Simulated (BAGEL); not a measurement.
# C2H3BCl2 (BCl2(vinyl)): HF/3-21G (density fitting with qzvpp-jkfit)

What is the vertical singlet–triplet gap of C2H3BCl2 (BCl2(vinyl)) at HF/3-21G (density fitting with qzvpp-jkfit)? 

The calculation is run with BAGEL 1.2.2.

1 further run of the same task is left out (set aside as unsound or not needed).

## (1) The molecule

C2H3BCl2: 8 atoms, total charge 0, spin state singlet. As SMILES, `C=CB(Cl)Cl`. The coordinates come from a GFN2-xTB relaxation.

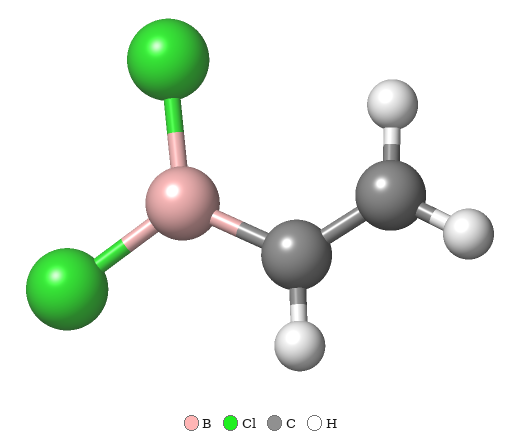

The structure, seen from a chosen angle (boron pink, chlorine green, carbon grey, hydrogen white).

## (2) The energy at HF/3-21G (density fitting with qzvpp-jkfit)

Contents of job.json:

```json
{ "bagel": [

{
  "title": "molecule",
  "basis": "3-21g",
  "df_basis": "qzvpp-jkfit",
  "angstrom": "true",
  "geometry": [
    { "atom": "B", "xyz": [    0.701500,    0.957360,   -0.370630 ] },
    { "atom": "Cl", "xyz": [    1.986300,    1.292950,   -1.465740 ] },
    { "atom": "Cl", "xyz": [    0.094220,    2.244180,    0.598110 ] },
    { "atom": "C", "xyz": [    0.112350,   -0.475680,   -0.267740 ] },
    { "atom": "C", "xyz": [   -0.862990,   -0.830090,    0.568890 ] },
    { "atom": "H", "xyz": [    0.525770,   -1.238100,   -0.917720 ] },
    { "atom": "H", "xyz": [   -1.309690,   -0.114640,    1.240520 ] },
    { "atom": "H", "xyz": [   -1.247450,   -1.835970,    0.614300 ] }
  ]
},
{ "title": "hf" },
{ "title": "print", "file": "orbitals.molden", "orbitals": "true" }

]}
```

Launch:

```console
$ BAGEL_NUM_THREADS=1 BAGEL job.json > job.out
```

Standard output:

```text
* using 1 threads per process

  ===============================================================
  ===============================================================

  *** Geometry ***

  { "atom" : "B", "xyz" : [      1.325643,      1.809148,     -0.700389 ] },
  { "atom" : "Cl", "xyz" : [      3.753563,      2.443321,     -2.769847 ] },
  { "atom" : "Cl", "xyz" : [      0.178050,      4.240886,      1.130264 ] },
  { "atom" : "C", "xyz" : [      0.212311,     -0.898905,     -0.505955 ] },
  { "atom" : "C", "xyz" : [     -1.630815,     -1.568643,      1.075046 ] },
  { "atom" : "H", "xyz" : [      0.993561,     -2.339670,     -1.734239 ] },
  { "atom" : "H", "xyz" : [     -2.474955,     -0.216638,      2.344243 ] },
  { "atom" : "H", "xyz" : [     -2.357339,     -3.469480,      1.160859 ] },

  Number of auxiliary basis functions:      535

  Since a DF basis is specified, we compute 2- and 3-index integrals:
    o Being stored without compression. Storage requirement is 0.015 GB

  Number of basis functions:       59
  Number of electrons      :       54

    * METHOD: MOLECULE                             0.20

  *** RHF ***

  === Nuclear Repulsion ===
   233.9434767536

      * DIIS with orbital gradients will be used.

  === RHF iteration (3-21g) ===
      0      -1016.17107232          0.01351691           0.06
      1      -1016.24348349          0.00464680           0.06
      2      -1016.25174301          0.00126946           0.06
      3      -1016.25248327          0.00039346           0.06
      4      -1016.25253002          0.00005417           0.06
      5      -1016.25253288          0.00001358           0.06
      6      -1016.25253307          0.00000485           0.06
      7      -1016.25253309          0.00000178           0.06
      8      -1016.25253309          0.00000043           0.06
      9      -1016.25253309          0.00000014           0.06
     10      -1016.25253309          0.00000005           0.06
     11      -1016.25253309          0.00000001           0.06
     12      -1016.25253309          0.00000000           0.06
    * SCF iteration converged.

    * Permanent dipole moment:
           (    0.597067,     0.977349,    -0.262594) a.u.

    * METHOD: HF                                   0.90

    * METHOD: PRINT                                0.01

  ===============================================================
```

Run time: 1.3 s. Hardware: 1 thread of Arm Neoverse V2, shared host; peak memory 0.1 GiB.

## (3) The triplet at the same level

Contents of input.json:

```json
{ "bagel" : [

{
  "title" : "molecule",
  "basis" : "3-21g",
  "df_basis" : "qzvpp-jkfit",
  "angstrom" : true,
  "geometry" : [
    { "atom" : "B", "xyz" : [    0.701500,    0.957360,   -0.370630 ] },
    { "atom" : "Cl", "xyz" : [    1.986300,    1.292950,   -1.465740 ] },
    { "atom" : "Cl", "xyz" : [    0.094220,    2.244180,    0.598110 ] },
    { "atom" : "C", "xyz" : [    0.112350,   -0.475680,   -0.267740 ] },
    { "atom" : "C", "xyz" : [   -0.862990,   -0.830090,    0.568890 ] },
    { "atom" : "H", "xyz" : [    0.525770,   -1.238100,   -0.917720 ] },
    { "atom" : "H", "xyz" : [   -1.309690,   -0.114640,    1.240520 ] },
    { "atom" : "H", "xyz" : [   -1.247450,   -1.835970,    0.614300 ] }
  ]
},
{ "title" : "uhf", "nopen" : 2 },
{ "title" : "print", "file" : "orbitals.molden", "orbitals" : true }

]}
```

Launch:

```console
$ BAGEL_NUM_THREADS=1 BAGEL input.json > input.out
```

Standard output:

```text
* using 1 threads per process

  ===============================================================
  ===============================================================

  *** Geometry ***

  { "atom" : "B", "xyz" : [      1.325643,      1.809148,     -0.700389 ] },
  { "atom" : "Cl", "xyz" : [      3.753563,      2.443321,     -2.769847 ] },
  { "atom" : "Cl", "xyz" : [      0.178050,      4.240886,      1.130264 ] },
  { "atom" : "C", "xyz" : [      0.212311,     -0.898905,     -0.505955 ] },
  { "atom" : "C", "xyz" : [     -1.630815,     -1.568643,      1.075046 ] },
  { "atom" : "H", "xyz" : [      0.993561,     -2.339670,     -1.734239 ] },
  { "atom" : "H", "xyz" : [     -2.474955,     -0.216638,      2.344243 ] },
  { "atom" : "H", "xyz" : [     -2.357339,     -3.469480,      1.160859 ] },

  Number of auxiliary basis functions:      535

  Since a DF basis is specified, we compute 2- and 3-index integrals:
    o Being stored without compression. Storage requirement is 0.015 GB

  Number of basis functions:       59
  Number of electrons      :       54

    * METHOD: MOLECULE                             0.20

  *** Open-shell HF ***

  === Nuclear Repulsion ===
   233.9434767536

      * DIIS with orbital gradients will be used.

  === UHF iteration (3-21g) ===
      0      -1016.06497382          0.02334334           0.12
      1      -1016.13204679          0.00720795           0.12
      2      -1016.13933919          0.00273750           0.12
      3      -1016.14063172          0.00078790           0.12
      4      -1016.14107568          0.00032443           0.12
      5      -1016.14123752          0.00015815           0.12
      6      -1016.14126882          0.00006069           0.12
      7      -1016.14127284          0.00003282           0.12
      8      -1016.14127384          0.00000498           0.12
      9      -1016.14127398          0.00000162           0.12
     10      -1016.14127400          0.00000069           0.12
     11      -1016.14127401          0.00000025           0.12
     12      -1016.14127402          0.00000009           0.12
     13      -1016.14127402          0.00000005           0.12
     14      -1016.14127402          0.00000002           0.12
     15      -1016.14127402          0.00000001           0.12
    * SCF iteration converged.

    * S^2 (UHF) is 2.0127

    * Permanent dipole moment:
           (    0.606359,     1.251694,    -0.181313) a.u.

    * METHOD: UHF                                  2.04

    * METHOD: PRINT                                0.01

  ===============================================================
```

Wall time 2.4 s (1 thread of Arm Neoverse V2, shared host); peak memory 0.1 GiB.

## (4) Summary of results

At HF/3-21G (density fitting with qzvpp-jkfit):

| quantity | value |
| --- | --- |
| singlet: total energy | -1016.25253 Eh |
| singlet: dipole moment | 2.99 D |
| singlet: HOMO energy | -11.11 eV |
| singlet: LUMO energy | 1.47 eV |
| singlet: HOMO–LUMO gap | 12.57 eV |
| triplet: total energy | -1016.14127 Eh |
| triplet: dipole moment | 3.57 D |
| triplet: ⟨S²⟩ | 2.013 |
| vertical energy of the triplet above the singlet | 3.028 eV |

What this shows: At this shape the triplet lies 3.03 eV (292 kJ/mol) above the singlet.
